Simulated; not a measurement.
Run report: Ni, single-point calculation

- system: Ni (P6/mmm, 1 atom in the cell)
- method: DFT, PBE, all-electron datasets made for the crystal

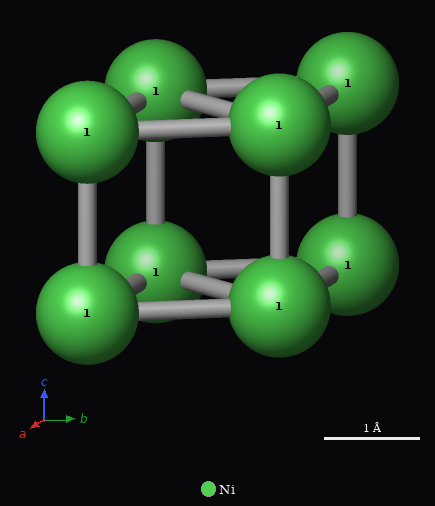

*The structure (ball-and-stick view of the cell of the calculation, seen slightly off an axis; atoms are numbered from 1 in the order of the input).*

Near neighbours in the crystal (not all of them lie inside the picture): Ni has 8 Ni at 1.96 to 2.05 Å.

### What the run reported

- outcome: refused by the program
- space group (tolerance 0.01 Å): P6/mmm (191)
- hardware: 1 thread of Arm Neoverse V2, 24 GiB of memory available, shared host

### What went wrong

The input was spoiled on purpose: a misspelt key (`kpoints.mp_grid`). The program refused the input: “YAML parse error: error: line 11 column 3: unknown field `mp-grid`, expected one of mp_grid, list, band_path, initial_grid, further_shifts --> <input>:11:3 | 9 | spin_polarized: true 10 | kpoints: 11 | mp-grid: { grid: [18, 18, 17] } | ^ unknown field `mp-grid`, expected one of mp_grid, list, band_path, initial_grid, …”

### Input file
```yaml
crystal:
  lattice:
    - [2.0482367602, 0.0, 0.0]
    - [-1.0241183801, 1.7738250673, 0.0]
    - [0.0, 0.0, 1.9580463781]
  atoms:
    - { symbol: Ni, position: [0.0, 0.0, 0.0], spin: 1.0 }
magnetization:
  spin_polarized: true
kpoints:
  mp-grid: { grid: [18, 18, 17] }
scf:
  occupations: { method: fermi_dirac, width: 0.1 }
  max_iter: 50
hamiltonian:
  xc: pbe
  pseudopotentials: { kind: all_electron, datasets: crystal }
output:
  forces: true
  stress: true
  eigenvalues: true
```

Launch command:
```bash
dft run input.yaml --threads 1 --pin off --max-ram 3072MiB --backend cpu --events-out ev --progress --plain --runs-dir out
```

### Log
```
Error: YAML parse error: error: line 11 column 3: unknown field `mp-grid`, expected one of mp_grid, list, band_path, initial_grid, further_shifts
  --> <input>:11:3
   |
 9 |   spin_polarized: true
10 | kpoints:
11 |   mp-grid: { grid: [18, 18, 17] }
   |   ^ unknown field `mp-grid`, expected one of mp_grid, list, band_path, initial_grid, further_shifts
12 | scf:
13 |   occupations: { method: fermi_dirac, width: 0.1 }
   |
```

Run time: the run behind this lasted 0.03 s of wall time on one thread of Arm Neoverse V2. The machine was shared, so the time is rough. The program was a development build.
